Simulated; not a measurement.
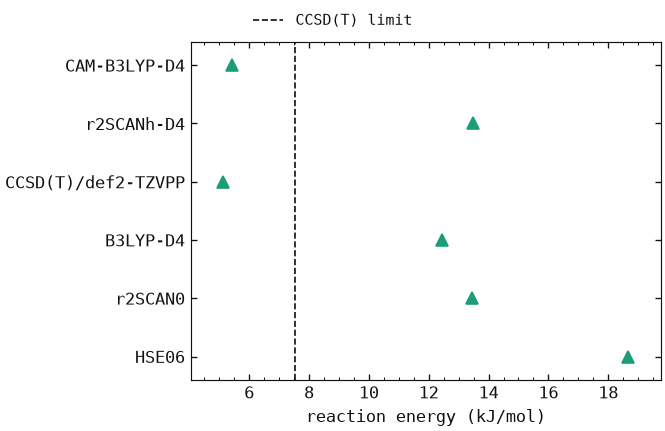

Electronic reaction energy of CH₇NSiZn (C[SiH2][Zn][NH2]) + NH₃ (N) → ZnN₂H₄ ([NH2][Zn][NH2]) + CH₆Si (C[SiH3]) (SMILES in brackets) at several levels (functionals in def2-TZVPP unless a basis is named), isolated molecules at PBE0-D4 triple-zeta geometries, minima by their frequencies, no zero-point or thermal terms. The line is frozen-core CCSD(T) at the basis limit (MP2 extrapolated from triple and quadruple zeta, plus CCSD(T) less MP2 in a smaller set). Choice of cores on heavy atoms: Zn/Cu 3s3p. No dispersion term is added to r2SCAN0 and HSE06. The distance of CCSD(T)/def2-TZVPP to the limit includes basis error.

> What range do the values span, the line included?

From 5.1 kJ/mol (CCSD(T)/def2-TZVPP) to 18.7 kJ/mol (HSE06).

> What do zero-point energy and temperature add?

Zero-point change −5.2 kJ/mol; at 298.15 K and 1 bar the CCSD(T) limit plus thermal terms gives an enthalpy of reaction of −1.3 and a free energy of 4.9 kJ/mol (harmonic PBE0-D4 modes, ideal gas).

Caveats: no scalar relativity up to krypton; one conformer of each flexible molecule.
